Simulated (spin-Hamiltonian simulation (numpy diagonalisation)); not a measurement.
# EPR spectrum of a carbon triplet

The curve is the simulated first-derivative EPR signal of a carbon centre with spin 1 in a powder at 9.8 GHz. The parameters are chosen ones, not those of a real sample.

Parameters: spin S = 1; g = 2.0028; D = 156 MHz; E = 15.6 MHz; A⊥(¹³C) = 86.5 MHz and A∥(¹³C) = 182 MHz for the 1.1 % of C atoms that are ¹³C; two neighbouring Br atoms with an isotropic coupling of 102 MHz and a dipolar one of 7.40 MHz to ⁸¹Br; line width 0.8 mT from peak to peak.

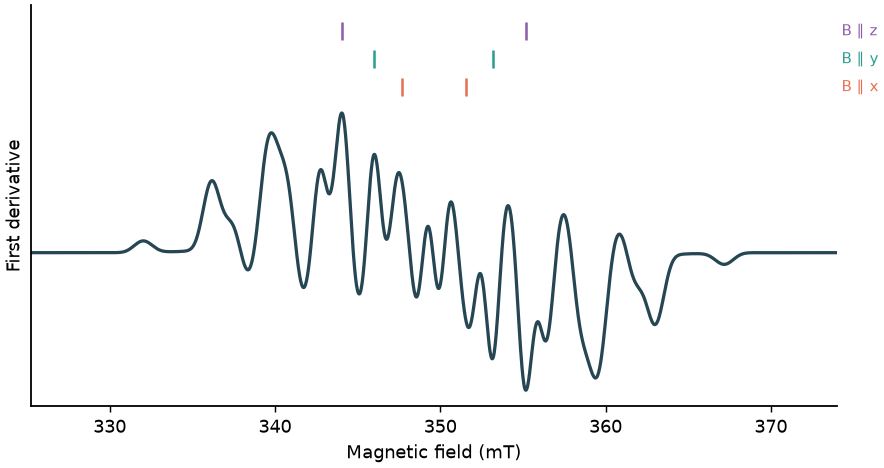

The marks above the curve show where single crystallites absorb with the field along the named axis, hyperfine splitting left out, without the splitting by neighbouring nuclei.

## Read from the plot

1. How does the size of D show in the marks for a field along z?

## Answers

1. The two marks are 11.1 mT apart. Their step is 2|D|/(g μ_B), so |D| = 156 MHz.
